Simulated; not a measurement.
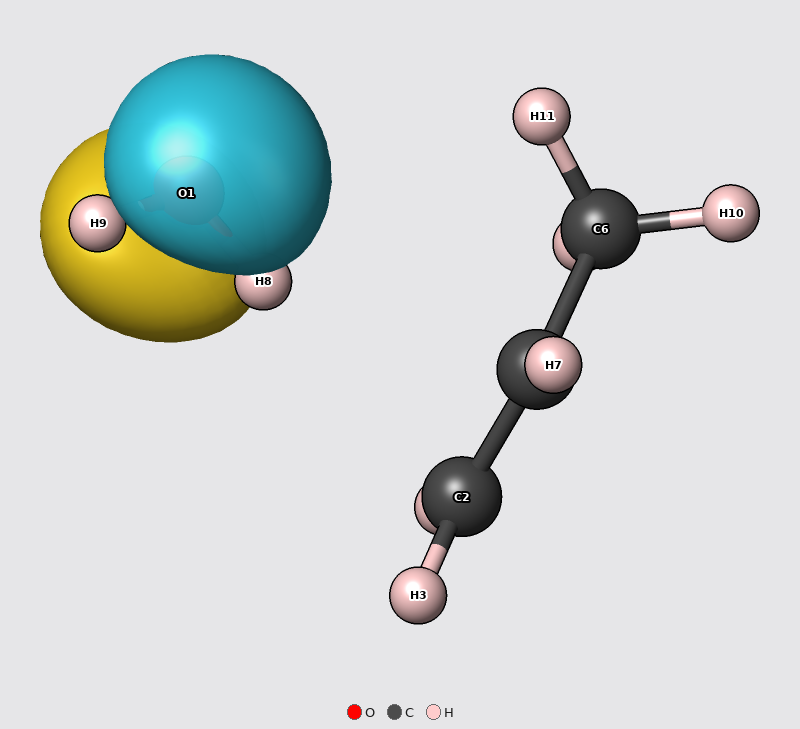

The picture shows: H2O···C3H6. The HOMO−1 at ±0.15 Å⁻³ᐟ² (yellow and cyan are the two phases), seen across its widest extent.

The product side of a reaction path; geometry: PBE0-D4/def2-TZVP; a saddle point, not a minimum.

Theory: RKS PBE0-D4/def2-TZVPP.

Input file:

```
crystal:
  periodic: [false, false, false]
  atoms:
    - {symbol: O, position_ang: [-1.022068, -2.173024, -0.282498]}
    - {symbol: C, position_ang: [-0.475585, 1.118411, -0.822276]}
    - {symbol: H, position_ang: [-0.519452, 1.301864, -1.889800]}
    - {symbol: H, position_ang: [-1.363145, 1.355562, -0.243034]}
    - {symbol: C, position_ang: [0.621265, 0.642249, -0.243121]}
    - {symbol: C, position_ang: [0.771868, 0.363581, 1.211598]}
    - {symbol: H, position_ang: [1.487299, 0.425332, -0.866232]}
    - {symbol: H, position_ang: [-0.802885, -1.264426, -0.523528]}
    - {symbol: H, position_ang: [-1.159766, -2.625315, -1.117123]}
    - {symbol: H, position_ang: [1.610059, 0.929045, 1.629890]}
    - {symbol: H, position_ang: [0.984818, -0.696071, 1.381297]}
    - {symbol: H, position_ang: [-0.132407, 0.622695, 1.764828]}
basis:
  gaussian: {orbitals: def2-TZVPP}
hamiltonian: {xc: pbe0, dispersion: d4}
output: {orbitals: {seedname: orbitals}}
```

Run with:

```sh
dft run in.yaml --threads 4 --pin off --events-out ev --progress --plain --max-ram 9574MiB
```

### Describe this orbital and give its energy.

By Hirshfeld shares it lies mainly on O1 (about 85 %) and H9 (about 5 %); largely a lone pair of O1. Its energy is −8.54 eV.

Time and hardware: the PBE0-D4/def2-TZVPP run behind this (12 atoms in its input) took 1.8 s (wall time) on 4 threads of Arm Neoverse V1. The host was shared with other jobs. The program was a development build.
